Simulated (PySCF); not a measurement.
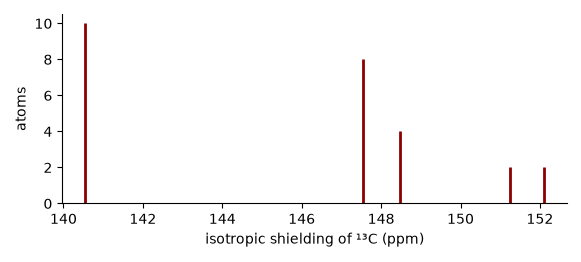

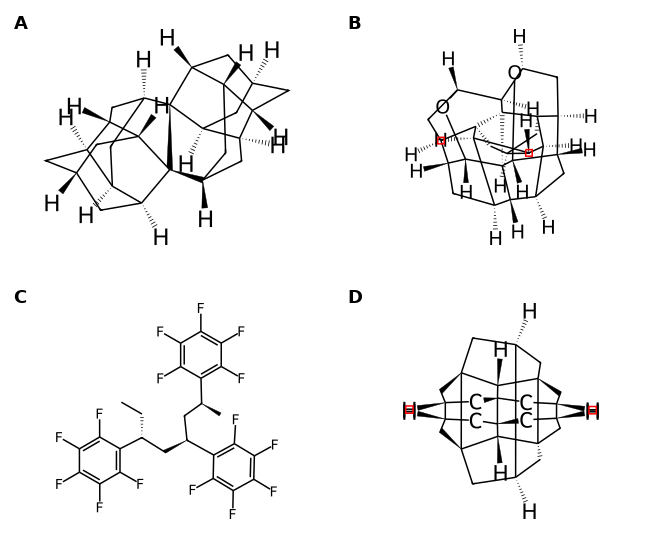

The sticks are computed shieldings of one of the molecules, for one fixed geometry (GFN2-xTB) without averaging over rotations. Low shielding means a high chemical shift. Method: GIAO KT3/pcSseg-1 NMR shielding, non-relativistic, gas phase (PySCF 2.14.0).

> Which molecule gives this pattern?

A, `C1[C@@H]2C[C@@H]3[C@H]4C[C@@H]5C[C@H]([C@@H]14)[C@H](C2)[C@]31[C@H]2C[C@@H]3[C@H]4C[C@@H]6C[C@H]([C@H]4C2)[C@]51[C@H]3C6`. Its 26 C atoms give lines at 140.5 (10 atoms), 147.6 (8 atoms), 148.5 (4 atoms), 151.2 (2 atoms), 152.1 (2 atoms) ppm.

Run times: 4 timed runs behind this (KT3/pcSseg-1 NMR shielding; inputs of 56 to 60 atoms) needed 2.1 to 2.8 min of wall time each, on 2 threads of Arm Neoverse N1. The hosts were shared with other jobs.
